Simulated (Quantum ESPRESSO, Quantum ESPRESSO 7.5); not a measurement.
# In2Se2, 2 layers, AA' stacking, stepped through the field along the normal

What law, if any, do the results for In2Se2, 2 layers, AA' stacking follow against the field along the normal?

Calculated with Quantum ESPRESSO 7.5; plane-wave DFT, PBE, GBRV ultrasoft pseudopotentials (geometry by pw.x at PBE-D3(BJ), GBRV ultrasoft).

## Step 1: The structure

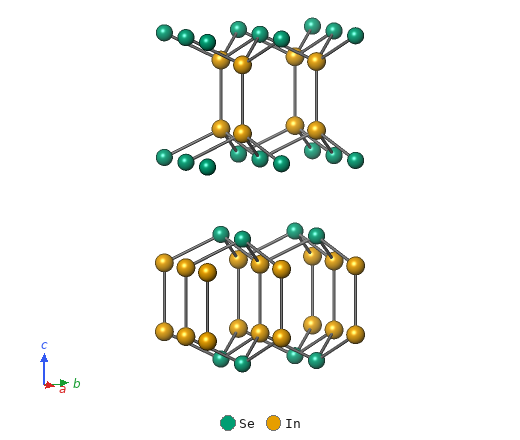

The cell as given, from the side, with the c axis up (selenium teal, indium orange). 2×2×1 cells are drawn. Bonds to atoms that aren't drawn are left out. Some periodic images of atoms are drawn too.

The cell holds 8 atoms: 4 Se and 4 In. Its edges and angles: a = 4.134 Å, b = 4.134 Å, c = 30.486 Å, α = 90.0°, β = 90.0°, γ = 120.0°. It derives from In2Se2. Vacuum lies along c.

Set-up: Cell and atoms are relaxed without a field with a D3(BJ) correction and then held. Sawtooth field with dipole correction, 17 Å of vacuum in the starting cell, Fermi-Dirac smearing of 0.002 Ry; bands along a path at each field.

Members -0.05, 0.1, -0.1, 0.2, -0.2, 0.3 and -0.3 took the same steps and show in the table alone.

## Step 2: Variable-cell relaxation of the reference

What the set-up leaves free in this member is relaxed.

ref.relax.in reads:

```
&control
  prefix = 'ref.relax'
  outdir = './out'
  pseudo_dir = './pseudo'
  nstep = 80
  forc_conv_thr = 0.0004
  calculation = 'vc-relax'
  etot_conv_thr = 1e-06
/
&system
  ibrav = 0
  nat = 8
  ntyp = 2
  ecutwfc = 50
  ecutrho = 250
  vdw_corr = 'grimme-d3'
  dftd3_version = 4
  occupations = 'smearing'
  smearing = 'fd'
  degauss = 0.004
/
&electrons
  conv_thr = 1e-09
  mixing_beta = 0.4
  electron_maxstep = 120
  mixing_mode = 'plain'
/
&ions
/
&cell
  cell_dofree = '2Dxy'
  press_conv_thr = 0.3
/
ATOMIC_SPECIES
  Se  78.9710  se_pbe_v1.uspp.F.UPF
  In  114.8180  in_pbe_v1.4.uspp.F.UPF
CELL_PARAMETERS angstrom
  4.13400000000000 0.00000000000000 0.00000000000000
  -2.06700000000000 3.58014901924487 0.00000000000000
  0.00000000000000 0.00000000000000 30.48581892826889
ATOMIC_POSITIONS crystal
  Se  0.333333333300 0.666666666700 0.278818161979
  In  0.000000000000 0.000000000000 0.316588337508
  In  0.000000000000 0.000000000000 0.409746405746
  Se  0.333333333300 0.666666666700 0.447516581275
  Se  0.000000000000 0.000000000000 0.552483418725
  In  0.333333333300 0.666666666700 0.590253594254
  In  0.333333333300 0.666666666700 0.683411662492
  Se  0.000000000000 0.000000000000 0.721181838021
K_POINTS automatic
  6 6 1 0 0 0
```

Run with:

```console
> OMP_NUM_THREADS=1 mpirun -n 4 pw.x -nk 2 -in ref.relax.in > ref.relax.out
```

Output:

```text
Program PWSCF v.7.5 starts
[citation notice left out]

     Parallel version (MPI & OpenMP), running on       4 processor cores
     Number of MPI processes:                 4
     Threads/MPI process:                     1

     MPI processes distributed on     1 nodes
[...]
Current dimensions of program PWSCF are:
     Max number of different atomic species (ntypx) = 10
     Max number of k-points (npk) =  40000
     Max angular momentum in pseudopotentials (lmaxx) =  4
     Message from routine setup:
     using ibrav=0 with symmetry is DISCOURAGED, use correct ibrav instead

     K-points division:     npool     =       2
     R & G space division:  proc/nbgrp/npool/nimage =       2
     Subspace diagonalization in iterative solution of the eigenvalue problem:
     a serial algorithm will be used

     Parallelization info
     --------------------
     sticks:   dense  smooth     PW     G-vecs:    dense   smooth      PW
     Min         522     423    124               101561    72859   11384
     Max         523     424    129               101564    72882   11387
     Sum        1045     847    253               203125   145741   22771

     Using Slab Decomposition

     bravais-lattice index     =            0
     lattice parameter (alat)  =       7.8121  a.u.
     unit-cell volume          =    3044.8510 (a.u.)^3
     number of atoms/cell      =            8
     number of atomic types    =            2
     number of electrons       =        76.00
     number of Kohn-Sham states=           46
     kinetic-energy cutoff     =      50.0000  Ry
     charge density cutoff     =     250.0000  Ry
     scf convergence threshold =      1.0E-09
     mixing beta               =       0.4000
     number of iterations used =            8  plain     mixing
     energy convergence thresh.=      1.0E-06
     force convergence thresh. =      4.0E-04
     press convergence thresh. =      3.0E-01
     Exchange-correlation=  SLA  PW   PBX  PBC
                           (   1   4   3   4   0   0   0)
     nstep                     =           80

     celldm(1)=   7.812128  celldm(2)=   0.000000  celldm(3)=   0.000000
     celldm(4)=   0.000000  celldm(5)=   0.000000  celldm(6)=   0.000000

     crystal axes: (cart. coord. in units of alat)
               a(1) = (   1.000000   0.000000   0.000000 )
               a(2) = (  -0.500000   0.866025   0.000000 )
               a(3) = (   0.000000   0.000000   7.374412 )

     reciprocal axes: (cart. coord. in units 2 pi/alat)
               b(1) = (  1.000000  0.577350 -0.000000 )
               b(2) = (  0.000000  1.154701  0.000000 )
               b(3) = (  0.000000 -0.000000  0.135604 )

     PseudoPot. # 1 for Se read from file:
     ./pseudo/se_pbe_v1.uspp.F.UPF
     Pseudo is Ultrasoft + core correction, Zval =  6.0
     Generated by new atomic code, or converted to UPF format
     Using radial grid of  877 points,  6 beta functions with:
                l(1) =   0
                l(2) =   0
                l(3) =   1
                l(4) =   1
                l(5) =   2
                l(6) =   2
     Q(r) pseudized with  8 coefficients,  rinner =    1.300   1.300   1.300
                                                       1.300   1.300

     PseudoPot. # 2 for In read from file:
     ./pseudo/in_pbe_v1.4.uspp.F.UPF
     Pseudo is Ultrasoft + core correction, Zval = 13.0
     Generated by new atomic code, or converted to UPF format
     Using radial grid of  889 points,  6 beta functions with:
                l(1) =   0
                l(2) =   0
                l(3) =   1
                l(4) =   1
                l(5) =   2
                l(6) =   2
     Q(r) pseudized with  6 coefficients,  rinner =    1.400   1.400   1.400
                                                       1.400   1.400

     atomic species   valence    mass     pseudopotential
     Se                6.00    78.97100     Se( 1.00)
     In               13.00   114.81800     In( 1.00)

     12 Sym. Ops., with inversion, found ( 6 have fractional translation)

   Cartesian axes

     site n.     atom                  positions (alat units)
         1        Se     tau(   1) = (  -0.0000000   0.5773503   2.0561200  )
         2        In     tau(   2) = (   0.0000000   0.0000000   2.3346528  )
         3        In     tau(   3) = (   0.0000000   0.0000000   3.0216388  )
         4        Se     tau(   4) = (  -0.0000000   0.5773503   3.3001716  )
         5        Se     tau(   5) = (   0.0000000   0.0000000   4.0742403  )
         6        In     tau(   6) = (  -0.0000000   0.5773503   4.3527731  )
         7        In     tau(   7) = (  -0.0000000   0.5773503   5.0397591  )
         8        Se     tau(   8) = (   0.0000000   0.0000000   5.3182920  )

     --------------------------------------------
     DFT-D3 Dispersion Correction (3-body terms):
     --------------------------------------------
       Reference C6 values for interpolation:

         atom   Coordination number   C6
         Se         0.000           427.35
         Se         0.990           427.57
         Se         1.981           421.05
         In         0.000          1515.48
         In         0.963          1357.98
         In         1.938           855.83
         In         2.935           621.66

       Values used:

         atom   Coordination number  R0_AB[au]  C6      C8
         Se         2.973            3.332    421.05  29958.36
         In         4.263            4.027    621.66  91928.86
         In         4.283            4.027    621.66  91928.86
         Se         3.034            3.332    421.05  29958.36
         Se         3.034            3.332    421.05  29958.36
         In         4.283            4.027    621.66  91928.86
         In         4.263            4.027    621.66  91928.86
         Se         2.973            3.332    421.05  29958.36

         Molecular C6 ( Ry / a.u.^6 ) =     33018.83

     number of k points=     7  Fermi-Dirac smearing, width (Ry)=  0.0040
                       cart. coord. in units 2pi/alat
        k(    1) = (   0.0000000   0.0000000   0.0000000), wk =   0.0555556
        k(    2) = (   0.0000000   0.1924501   0.0000000), wk =   0.3333333
        k(    3) = (   0.0000000   0.3849002   0.0000000), wk =   0.3333333
        k(    4) = (   0.0000000  -0.5773503   0.0000000), wk =   0.1666667
        k(    5) = (   0.1666667   0.2886751   0.0000000), wk =   0.3333333
        k(    6) = (   0.1666667   0.4811252   0.0000000), wk =   0.6666667
        k(    7) = (   0.3333333   0.5773503   0.0000000), wk =   0.1111111
[...]
In              -0.0000000000        0.0000000000        0.3174714836
In              -0.0000000000       -0.0000000000        0.4089375434
Se               0.3333333333        0.6666666667        0.4482598395
Se              -0.0000000000       -0.0000000000        0.5517401605
In               0.3333333333        0.6666666667        0.5910624566
In               0.3333333333        0.6666666667        0.6825285164
Se              -0.0000000000       -0.0000000000        0.7218931064

[...]
NEW-OLD atomic charge density approx. for the potential
     New effective cutoffs (rho, wfc):  250.59   50.12

     negative rho (up, down):  7.286E-04 0.000E+00

     total cpu time spent up to now is      128.9 secs

     per-process dynamical memory:   136.0 Mb

     Self-consistent Calculation

     iteration #  1     ecut=    50.00 Ry     beta= 0.40
     Davidson diagonalization with overlap
     ethr =  1.00E-06,  avg # of iterations =  7.6

     negative rho (up, down):  7.280E-04 0.000E+00

     total cpu time spent up to now is      139.5 secs

     total energy              =    -708.76993275 Ry
     estimated scf accuracy    <       0.00165687 Ry

[...]
iteration #  9     ecut=    50.00 Ry     beta= 0.40
[...]
negative rho (up, down):  7.298E-04 0.000E+00

[...]
End of self-consistent calculation

[...]
the Fermi energy is     0.8448 ev

!    total energy              =    -708.77060205 Ry
     estimated scf accuracy    <          1.3E-10 Ry
     smearing contrib. (-TS)   =      -0.00001252 Ry
     internal energy E=F+TS    =    -708.77058953 Ry

     The total energy is F=E-TS. E is the sum of the following terms:
     one-electron contribution =   -3302.50528411 Ry
     hartree contribution      =    1685.07700987 Ry
     xc contribution           =    -269.92410026 Ry
     ewald contribution        =    1178.72241836 Ry
     DFT-D3 Dispersion         =      -0.14063339 Ry

     convergence has been achieved in   9 iterations

     negative rho (up, down):  7.298E-04 0.000E+00

     Forces acting on atoms (cartesian axes, Ry/au):

     atom    1 type  1   force =    -0.00000000   -0.00000000   -0.00846638
     atom    2 type  2   force =    -0.00000000   -0.00000000    0.00556166
     atom    3 type  2   force =     0.00000000    0.00000000   -0.00431359
     atom    4 type  1   force =     0.00000000   -0.00000000    0.00912859
     atom    5 type  1   force =    -0.00000000   -0.00000000   -0.00912859
     atom    6 type  2   force =     0.00000000    0.00000000    0.00431359
     atom    7 type  2   force =     0.00000000    0.00000000   -0.00556166
     atom    8 type  1   force =     0.00000000    0.00000000    0.00846638

     Total force =     0.020226     Total SCF correction =     0.000043

     Computing stress (Cartesian axis) and pressure

     negative rho (up, down):  7.298E-04 0.000E+00
          total   stress  (Ry/bohr**3)                   (kbar)     P=       -2.62
  -0.00004052  -0.00000000   0.00000000           -5.96       -0.00        0.00
  -0.00000000  -0.00004052   0.00000000           -0.00       -5.96        0.00
   0.00000000   0.00000000   0.00002754            0.00        0.00        4.05

     Energy error            =      2.3E-03 Ry
     Gradient error          =      9.1E-03 Ry/Bohr
     Cell gradient error     =      6.0E+00 kbar

     number of scf cycles    =   3
     number of bfgs steps    =   2

     enthalpy           old  =    -708.7683184338 Ry
     enthalpy           new  =    -708.7706020498 Ry

     CASE: enthalpy          _new < enthalpy          _old

     new trust radius        =       0.0360327590 bohr
     new conv_thr            =       0.0000000002 Ry

     new unit-cell volume =   3020.20072 a.u.^3 (   447.54757 Ang^3 )
     density =      2.87607 g/cm^3

CELL_PARAMETERS (angstrom)
   4.117232135  -0.000000000   0.000000000
  -2.058616068   3.565627622   0.000000000
   0.000000000   0.000000000  30.485818928

ATOMIC_POSITIONS (crystal)
Se               0.3333333333        0.6666666667        0.2775188088
In              -0.0000000000       -0.0000000000        0.3180094047
In              -0.0000000000       -0.0000000000        0.4084753471
Se               0.3333333333        0.6666666667        0.4488853013
Se              -0.0000000000       -0.0000000000        0.5511146987
In               0.3333333333        0.6666666667        0.5915246529
In               0.3333333333        0.6666666667        0.6819905953
Se              -0.0000000000       -0.0000000000        0.7224811912

[...]
NEW-OLD atomic charge density approx. for the potential
     New effective cutoffs (rho, wfc):  251.93   50.39

     negative rho (up, down):  7.264E-04 0.000E+00

     total cpu time spent up to now is      184.9 secs

     per-process dynamical memory:   136.0 Mb

[...]
!    total energy              =    -708.77209416 Ry
[...]
Total force =     0.014827     Total SCF correction =     0.000034
[...]
number of bfgs steps    =   3
[...]
new trust radius        =       0.0263680332 bohr
[...]
!    total energy              =    -708.77282075 Ry
[...]
Total force =     0.018452     Total SCF correction =     0.000036
[...]
number of bfgs steps    =   4
[...]
new trust radius        =       0.0290048366 bohr
[...]
!    total energy              =    -708.77363016 Ry
[...]
Total force =     0.019050     Total SCF correction =     0.000031
[...]
number of bfgs steps    =   5
[...]
new trust radius        =       0.0435072548 bohr
[...]
!    total energy              =    -708.77473176 Ry
[...]
Total force =     0.017148     Total SCF correction =     0.000031
[...]
number of bfgs steps    =   6
[...]
new trust radius        =       0.0652608823 bohr
[...]
!    total energy              =    -708.77591151 Ry
[...]
Total force =     0.011725     Total SCF correction =     0.000018
[...]
number of bfgs steps    =   7
[...]
new trust radius        =       0.0662420573 bohr
[...]
!    total energy              =    -708.77637729 Ry
[...]
Total force =     0.003941     Total SCF correction =     0.000020
[...]
number of bfgs steps    =   8
[...]
new trust radius        =       0.0026711132 bohr
[...]
!    total energy              =    -708.77648909 Ry
[...]
Total force =     0.002301     Total SCF correction =     0.000017
[...]
number of bfgs steps    =  18
[...]
new trust radius        =       0.0086616417 bohr
[...]
!    total energy              =    -708.77650082 Ry
[...]
Total force =     0.002750     Total SCF correction =     0.000013
[...]
number of bfgs steps    =  19
[...]
new trust radius        =       0.0129924626 bohr
[...]
Self-consistent Calculation

     iteration #  1     ecut=    50.00 Ry     beta= 0.40
     Davidson diagonalization with overlap
     ethr =  1.00E-06,  avg # of iterations =  5.7

     negative rho (up, down):  4.860E-04 0.000E+00

     total cpu time spent up to now is     1109.5 secs

     total energy              =    -708.77433137 Ry
     estimated scf accuracy    <       0.00418528 Ry

     iteration #  2     ecut=    50.00 Ry     beta= 0.40
[...]
neg
[key lines of the parts left out:]
the Fermi energy is     1.1772 ev
convergence has been achieved in  10 iterations
```

Elapsed: 26 min, on 4 MPI ranks of Arm Neoverse V1, shared host; peak memory 1.2 GiB; 1.7 h of CPU time.

The steps of the relaxation (22 of 27):

```csv
step,energy less that of the first step (eV),largest force (eV/Å),volume (Å³)
1,0.0000,0.6229,451.20
2,-0.0408,0.3981,450.97
3,-0.0719,0.2347,450.02
5,-0.1021,0.2424,445.40
6,-0.1131,0.2493,443.05
7,-0.1281,0.2219,439.53
8,-0.1442,0.1542,434.28
10,-0.1508,0.0357,429.18
11,-0.1511,0.0353,429.41
12,-0.1514,0.0323,429.72
13,-0.1517,0.0222,430.10
15,-0.1518,0.0122,430.13
16,-0.1518,0.0151,430.07
17,-0.1518,0.0183,429.98
18,-0.1519,0.0257,429.88
20,-0.1522,0.0398,429.62
21,-0.1524,0.0444,429.45
22,-0.1527,0.0439,429.26
23,-0.1529,0.0310,429.12
25,-0.1530,0.0033,429.32
26,-0.1530,0.0018,429.35
27,-0.1515,0.0026,429.35
```

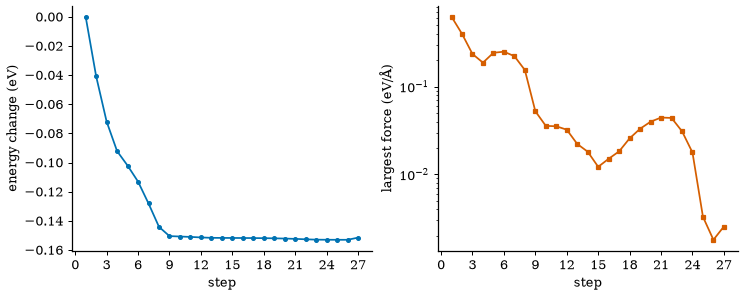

Energy and largest force along the relaxation.

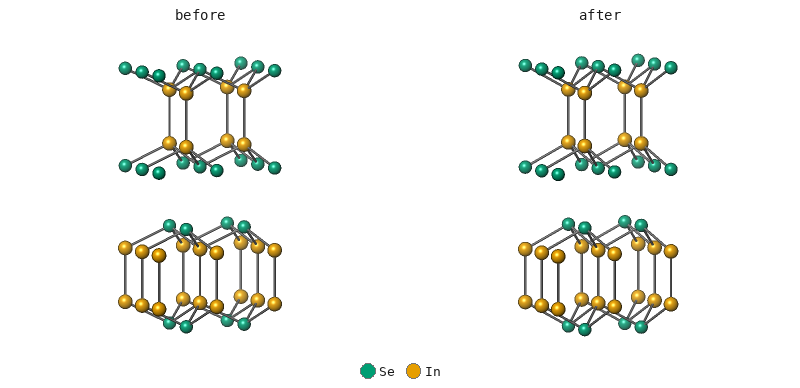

The structure before and after the relaxation, drawn at the same scale. Bonds to atoms that aren't drawn are left out.

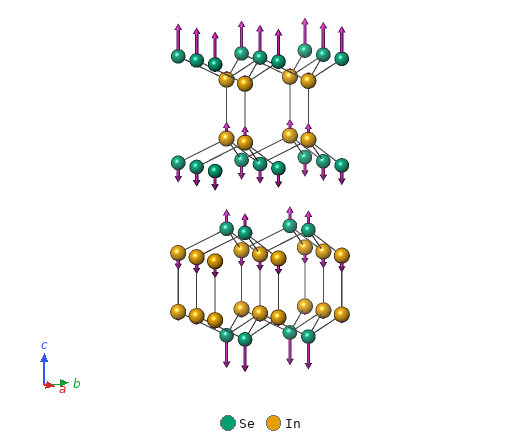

Displacements in the relaxation, exaggerated, measured against the changing cell; the longest in the cell stands for 0.15 Å. Bonds to atoms that aren't drawn are left out. 2×2×1 cells are drawn. Some periodic images of atoms are drawn too.

| cell as run | before | after | change |
| --- | --- | --- | --- |
| a (Å) | 4.134 | 4.033 | -2.5 % |
| b (Å) | 4.134 | 4.033 | -2.5 % |

The atoms that moved most (Å, along periodic axes as changes of fractional coordinates times the final cell, across vacuum about the mean position):

| atom | dx | dy | dz | length |
| --- | --- | --- | --- | --- |
| Se1 | 0.000 | 0.000 | -0.153 | 0.153 |
| Se8 | 0.000 | 0.000 | 0.153 | 0.153 |
| Se5 | 0.000 | 0.000 | -0.078 | 0.078 |
| Se4 | 0.000 | 0.000 | 0.078 | 0.078 |
| In6 | 0.000 | 0.000 | 0.058 | 0.058 |
| In3 | 0.000 | 0.000 | -0.058 | 0.058 |
| In7 | 0.000 | 0.000 | 0.013 | 0.013 |
| In2 | 0.000 | 0.000 | -0.013 | 0.013 |

 The last row is no step: it is a fresh SCF in the final cell with a new plane-wave basis, +1 meV from the row before.

Read from the output:

- free energy: -9643.3949 eV
- Fermi energy: 1.179 eV

(Part 1 of 4 ends here.)

[Logs are printed without paths, hosts, clocks, repeated set-up lines and the standing remarks that a program may print on its own settings, such as how far it seeks lower states.]

[Hosts, paths, dates, database ids (printed as entryN), source tags and the programs' standing remarks are cut or masked in the printed files.]

[Maps of the electrostatic potential energy from the unnamed code leave out the sawtooth potential of an applied field or a dipole correction, so their vacuum need not be flat; planar profiles and work functions include it.]
